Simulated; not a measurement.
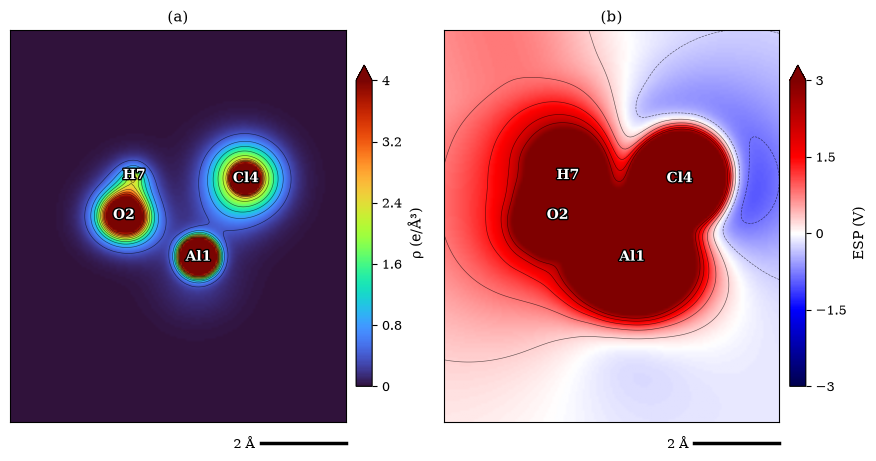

CH6AlClO. (a) total electron density; (b) electrostatic potential on the plane of atoms Al1, O2 and H7.

The product side of a reaction path; geometry: PBE0-D4/def2-TZVP.

All numbers below come from RKS PBE0-D4/def2-TZVPP.

```yaml
atoms:
  - { symbol: Al, position_ang: [-0.1689, 0.1803, 0.6470] }
  - { symbol: O, position_ang: [1.2967, 1.0628, -0.4071] }
  - { symbol: C, position_ang: [-1.0962, -0.9939, -0.5958] }
  - { symbol: Cl, position_ang: [1.2547, -0.7826, 1.9589] }
  - { symbol: H, position_ang: [1.2961, 2.0200, -0.2879] }
  - { symbol: H, position_ang: [-0.8225, 1.5041, 1.2442] }
  - { symbol: H, position_ang: [2.1172, 0.7237, -0.0191] }
  - { symbol: H, position_ang: [-1.8650, -1.5793, -0.0817] }
  - { symbol: H, position_ang: [-1.5980, -0.4297, -1.3883] }
  - { symbol: H, position_ang: [-0.4142, -1.7056, -1.0702] }
```

Question: Read the bonding off the picture.

Answer: The plane passes through Al, O, Cl and H nuclei.
Al–O (2.01 Å): ρ at the midpoint is about 0.44 e/Å³.
Al–Cl (2.16 Å): ρ at the midpoint is about 0.66 e/Å³.
O–H (0.97 Å): ρ is about 3.8 e/Å³ halfway.
Outside the dense part of the molecule the potential is most negative (−1.0 V) near Cl4.

Timing: the PBE0-D4/def2-TZVPP run behind this (10 atoms in its input) took 2.2 s of wall time on 4 threads of Arm Neoverse V1. Launch command: `dft run in.yaml --threads 4 --pin off --events-out ev --progress --plain --max-ram 9574MiB`. The host was shared, so the time is rough. The program was a development build.
